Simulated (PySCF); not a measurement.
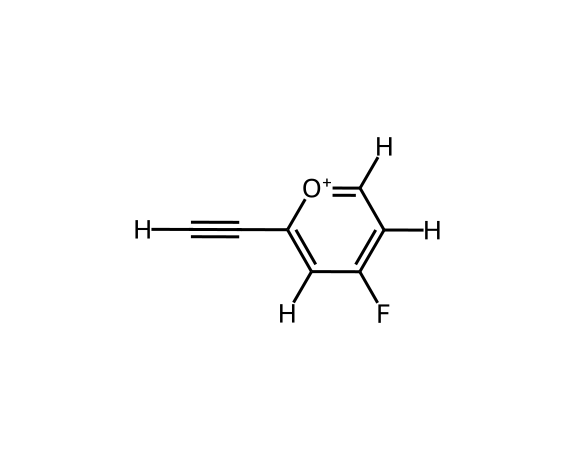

Structural formula above. State: charge +1, singlet. The computed structure is the end point of a PBE0-D3(BJ)/def2-SVP optimisation. No frequency run is at hand to confirm it as a minimum.

Describe the 3D structure.

It has 13 atoms: 7 carbon, 4 hydrogen, 1 fluorine and 1 oxygen (C₇H₄FO⁺). SMILES: `C#Cc1cc(F)cc[o+]1`. Independent rings (smallest set): 1 of 6 members, 1 of them aromatic. Among its groups: alkyne, C–F bond. The point group is Cs. All atoms lie on one plane. Coordination: 2 C linear; 5 C trigonal planar; 1 O bent.

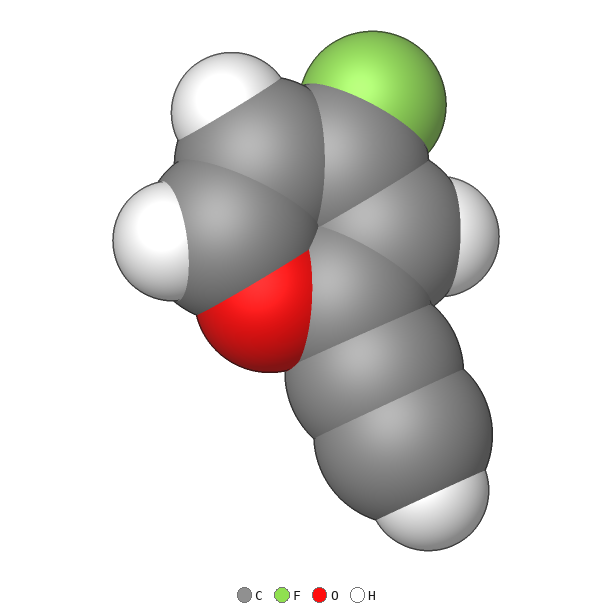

Time and hardware: the PBE0-D3(BJ)/def2-SVP geometry optimisation behind this (13 atoms in its input) took 2 min (wall time) on one thread (processor not recorded).
